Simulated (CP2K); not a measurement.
# SiH4O3 (SMILES O[SiH](O)O): PBE/TZV2P-MOLOPT-PBE-GTH (core potential)

What is the energy change on altering one bond length of SiH4O3 at PBE/TZV2P-MOLOPT-PBE-GTH (core potential)? 

Program for the calculation: CP2K 2026.2.

**1. Starting point**

SiH4O3 has 8 atoms, charge 0, and is taken as a singlet. SMILES: `O[SiH](O)O`. The shape is that of a PBE0-D4/def2-TZVP optimisation. This is one conformer, not always the lowest.

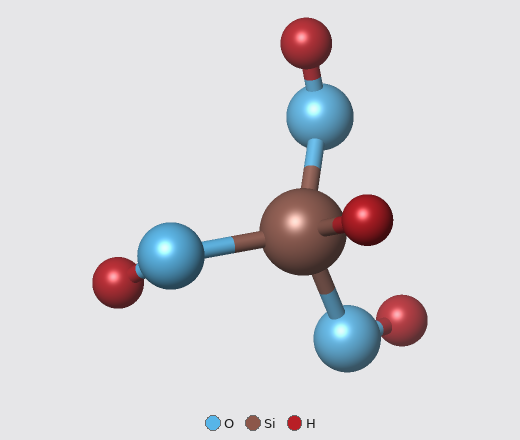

The structure, seen from a chosen angle (oxygen blue, silicon brown, hydrogen red).

**2. A single-point energy at PBE/TZV2P-MOLOPT-PBE-GTH (core potential)**

The input, run.inp:

```
&global
  project_name run
  run_type ENERGY
  print_level MEDIUM
&end global

&force_eval
  method QUICKSTEP
  &dft
    basis_set_file_name BASIS_MOLOPT_UZH
    potential_file_name POTENTIAL_UZH
    &qs
      method GPW
      eps_default 1.0E-10
    &end qs
    &mgrid
      cutoff 400
      rel_cutoff 50
      ngrids 4
    &end mgrid
    &poisson
      periodic NONE
      poisson_solver WAVELET
    &end poisson
    &scf
      scf_guess ATOMIC
      eps_scf 1.0E-06
      max_scf 100
      added_mos 5
      &diagonalization
        algorithm STANDARD
      &end diagonalization
      &mixing
        method BROYDEN_MIXING
        alpha 0.3
        nbuffer 8
      &end mixing
    &end scf
    &xc
      &xc_functional PBE
      &end xc_functional
    &end xc
    &print
      &moments
        periodic F
        reference COM
        max_moment 1
      &end moments
      &mo ON
        energies T
        occupation_numbers T
        ndigits 6
        &each
          qs_scf 0
        &end each
        add_last NUMERIC
      &end mo
      &hirshfeld OFF
      &end hirshfeld
    &end print
  &end dft
  &subsys
    &cell
      abc 13.4 13.4 13.4
      periodic NONE
    &end cell
    &coord
      UNIT bohr
      O      0.1094151     3.0590887    -0.4251884
      Si    -0.3242770     0.1560914     0.5087143
      O      2.2096568    -1.6272432     0.3713312
      O     -2.3636694    -1.2088578    -1.3630595
      H      0.3341036     3.3444373    -2.2005861
      H     -1.2147160     0.3957087     3.1407248
      H      3.5808420    -1.2377706     1.4868365
      H     -2.1575003    -2.9889798    -1.6245975
    &end coord
    &topology
      &center_coordinates
      &end center_coordinates
    &end topology
    &kind O
      basis_set TZV2P-MOLOPT-PBE-GTH-q6
      potential GTH-PBE-q6
    &end kind
    &kind Si
      basis_set TZV2P-MOLOPT-PBE-GTH-q4
      potential GTH-PBE-q4
    &end kind
    &kind H
      basis_set TZV2P-MOLOPT-PBE-GTH-q1
      potential GTH-PBE-q1
    &end kind
  &end subsys
&end force_eval
```

Launch:

```console
$ OMP_NUM_THREADS=1 cp2k.psmp run.inp > run.out
```

Standard output:

```text
CP2K| version string:                                       CP2K version 2026.2
[...]
 GLOBAL| Method name                                                        CP2K
[...]
 GLOBAL| Run type                                                         ENERGY
[...]
 DFT| Spin restricted Kohn-Sham (RKS) calculation                            RKS
 DFT| Multiplicity                                                             1
[...]
 DFT| Charge                                                                   0
[...]
 FUNCTIONAL| PBE:
 QS| Method:                                                                 GPW
[...]
 QS| Density cutoff [a.u.]:                                                200.0
[...]
 QS| Relative density cutoff [a.u.]:                                        25.0
[...]
                             - Atoms:                                          8
[...]
                             - Spherical basis functions:                    172
[...]
 Number of electrons:                                                         26
[...]
     1 NoMix/Diag. 0.30E+00    3.9     0.81739601       -54.1851118750 -5.42E+01
[...]
    23 Broy./Diag. 0.30E+00    3.8     0.00000081       -54.5230186599  1.02E-06
  *** SCF run converged in    23 steps ***
[...]
  Overlap energy of the core charge distribution:               0.00000013271664
  Self energy of the core charge distribution:               -140.50861240684810
  Core Hamiltonian energy:                                     40.20601638136200
  Hartree energy:                                              59.09710746142635
  Exchange-correlation energy:                                -13.31753022857490
  Total energy:                                               -54.52301865991801
[...]
                     Mulliken Population Analysis
 #  Atom  Element  Kind  Atomic population                           Net charge
       1     O        1          6.366859                             -0.366859
       2     Si       2          3.166738                              0.833262
       3     O        1          6.396437                             -0.396437
       4     O        1          6.386611                             -0.386611
       5     H        3          0.866288                              0.133712
       6     H        3          1.094258                             -0.094258
       7     H        3          0.866079                              0.133921
       8     H        3          0.856730                              0.143270
 # Total charge                             26.000000                 -0.000000
[...]
  Dipole moment [Debye]
    X=  0.1266185E+01 Y= -0.8266922E+00 Z= -0.1957200E+00  Total=      1.5247788
 ENERGY| Total FORCE_EVAL ( QS ) energy [hartree]            -54.523018659918009
[...]
```

It took 91 s on 1 thread of Arm Neoverse V2, shared host; peak memory 2.8 GiB.

**3. The distorted shape**

The input, qs.inp:

```
&GLOBAL
  PROJECT_NAME qs
  RUN_TYPE ENERGY
  PRINT_LEVEL MEDIUM
&END GLOBAL

&FORCE_EVAL
  METHOD QS
  &DFT
    BASIS_SET_FILE_NAME BASIS_MOLOPT_UZH
    POTENTIAL_FILE_NAME POTENTIAL_UZH
    &QS
      METHOD GPW
      EPS_DEFAULT 1.0E-10
    &END QS
    &MGRID
      CUTOFF 400
      REL_CUTOFF 50
      NGRIDS 4
    &END MGRID
    &POISSON
      PERIODIC NONE
      POISSON_SOLVER WAVELET
    &END POISSON
    &SCF
      SCF_GUESS ATOMIC
      EPS_SCF 1.0E-06
      MAX_SCF 80
      ADDED_MOS 10
      &DIAGONALIZATION
        ALGORITHM STANDARD
      &END DIAGONALIZATION
      &MIXING
        METHOD BROYDEN_MIXING
        ALPHA 0.3
        NBUFFER 8
      &END MIXING
    &END SCF
    &XC
      &XC_FUNCTIONAL PBE
      &END XC_FUNCTIONAL
    &END XC
    &PRINT
      &MOMENTS
        PERIODIC F
        REFERENCE COM
        MAX_MOMENT 1
      &END MOMENTS
      &MO ON
        ENERGIES T
        OCCUPATION_NUMBERS T
        NDIGITS 6
        &EACH
          QS_SCF 0
        &END EACH
        ADD_LAST NUMERIC
      &END MO
      &HIRSHFELD OFF
      &END HIRSHFELD
    &END PRINT
  &END DFT
  &SUBSYS
    &CELL
      ABC 13.4 13.4 13.4
      PERIODIC NONE
    &END CELL
    &COORD
      UNIT bohr
      O     -0.0962664     3.0006659    -0.5925180
      Si    -0.5299586     0.0976686     0.3413847
      O      2.0039752    -1.6856659     0.2040016
      O     -2.5693510    -1.2672806    -1.5303890
      H      0.1284220     3.2860145    -2.3679157
      H     -1.4203975     0.3372859     2.9733952
      H      3.5808420    -1.2377706     1.4868365
      H     -2.3631819    -3.0474026    -1.7919271
    &END COORD
    &TOPOLOGY
      &CENTER_COORDINATES
      &END CENTER_COORDINATES
    &END TOPOLOGY
    &KIND O
      BASIS_SET TZV2P-MOLOPT-PBE-GTH-q6
      POTENTIAL GTH-PBE-q6
    &END KIND
    &KIND Si
      BASIS_SET TZV2P-MOLOPT-PBE-GTH-q4
      POTENTIAL GTH-PBE-q4
    &END KIND
    &KIND H
      BASIS_SET TZV2P-MOLOPT-PBE-GTH-q1
      POTENTIAL GTH-PBE-q1
    &END KIND
  &END SUBSYS
&END FORCE_EVAL
```

Launch:

```console
$ OMP_NUM_THREADS=1 cp2k.psmp -i qs.inp > qs.out 2>&1
```

Standard output, cut to the lines that bear on the results:

```text
CP2K| version string:                                       CP2K version 2026.2
[...]
 GLOBAL| Method name                                                        CP2K
[...]
 GLOBAL| Run type                                                         ENERGY
[...]
 DFT| Spin restricted Kohn-Sham (RKS) calculation                            RKS
 DFT| Multiplicity                                                             1
[...]
 DFT| Charge                                                                   0
[...]
 FUNCTIONAL| PBE:
 QS| Method:                                                                 GPW
[...]
 QS| Density cutoff [a.u.]:                                                200.0
[...]
 QS| Relative density cutoff [a.u.]:                                        25.0
[...]
                             - Atoms:                                          8
[...]
                             - Spherical basis functions:                    172
[...]
 Number of electrons:                                                         26
[...]
     1 NoMix/Diag. 0.30E+00    3.9     0.81411953       -54.1583713719 -5.42E+01
[...]
    25 Broy./Diag. 0.30E+00    3.9     0.00000078       -54.5110501390  4.01E-07
  *** SCF run converged in    25 steps ***
[...]
  Overlap energy of the core charge distribution:               0.00000009832063
  Self energy of the core charge distribution:               -140.50861240684810
  Core Hamiltonian energy:                                     40.01427532575035
  Hartree energy:                                              59.24171066878069
  Exchange-correlation energy:                                -13.25842382504502
  Total energy:                                               -54.51105013904143
[...]
                     Mulliken Population Analysis
 #  Atom  Element  Kind  Atomic population                           Net charge
       1     O        1          6.366490                             -0.366490
       2     Si       2          3.169713                              0.830287
       3     O        1          6.506745                             -0.506745
       4     O        1          6.385343                             -0.385343
[...]
  Dipole moment [Debye]
    X=  0.1383387E+01 Y= -0.8330076E+00 Z= -0.1271961E+00  Total=      1.6198274
 ENERGY| Total FORCE_EVAL ( QS ) energy [hartree]            -54.511050139041430
[...]
```

Wall time 99 s (1 thread of Arm Neoverse V2, shared host); peak memory 2.8 GiB.

**4. Outcome**

Level: PBE/TZV2P-MOLOPT-PBE-GTH (core potential).

```
                                                         quantity         value
                                        first shape: total energy  -54.52302 Eh
                                       first shape: dipole moment        1.52 D
                                         first shape: HOMO energy      -7.52 eV
                                         first shape: LUMO energy      -0.41 eV
                                       first shape: HOMO–LUMO gap       7.12 eV
                                    distorted shape: total energy  -54.51105 Eh
                                   distorted shape: dipole moment        1.62 D
                                     distorted shape: HOMO energy      -7.46 eV
                                     distorted shape: LUMO energy      -0.93 eV
                                   distorted shape: HOMO–LUMO gap       6.53 eV
energy change with the O3–H7 bond stretched from 0.958 to 1.102 Å      0.326 eV
```

With the O3–H7 bond stretched from 0.958 to 1.102 Å the energy rises by 0.33 eV (31.4 kJ/mol). The first shape isn't relaxed at this level, so the change isn't measured from a minimum.
